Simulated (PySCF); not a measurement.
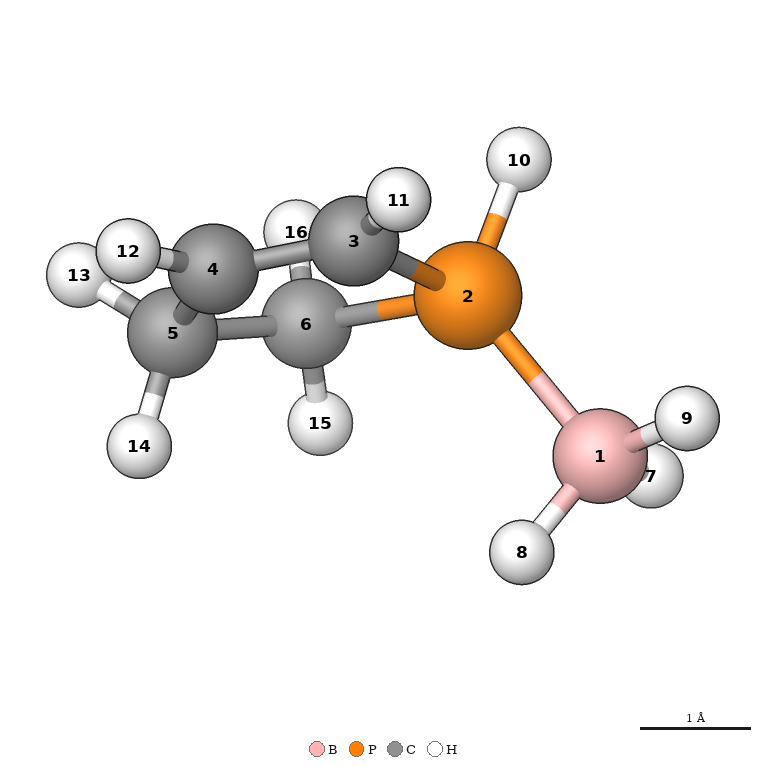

The atoms are numbered. Computed geometry: GFN2-xTB optimisation. No frequency run is at hand to confirm it as a minimum.

Give the bond lengths.

| bond | length (Å) | order |
| --- | --- | --- |
| B1–P2 | 1.917 | single |
| B1–H7 | 1.192 | single |
| B1–H8 | 1.194 | single |
| B1–H9 | 1.190 | single |
| P2–C3 | 1.804 | single |
| P2–C6 | 1.853 | single |
| P2–H10 | 1.400 | single |
| C3–C4 | 1.327 | double |
| C3–H11 | 1.078 | single |
| C4–C5 | 1.497 | single |
| C4–H12 | 1.080 | single |
| C5–C6 | 1.539 | single |
| C5–H13 | 1.093 | single |
| C5–H14 | 1.094 | single |
| C6–H15 | 1.091 | single |
| C6–H16 | 1.092 | single |

Cost: the B3LYP/pcJ-1 indirect spin-spin coupling run behind this (16 atoms in its input) took 1.7 min of wall time on one thread (processor not recorded).
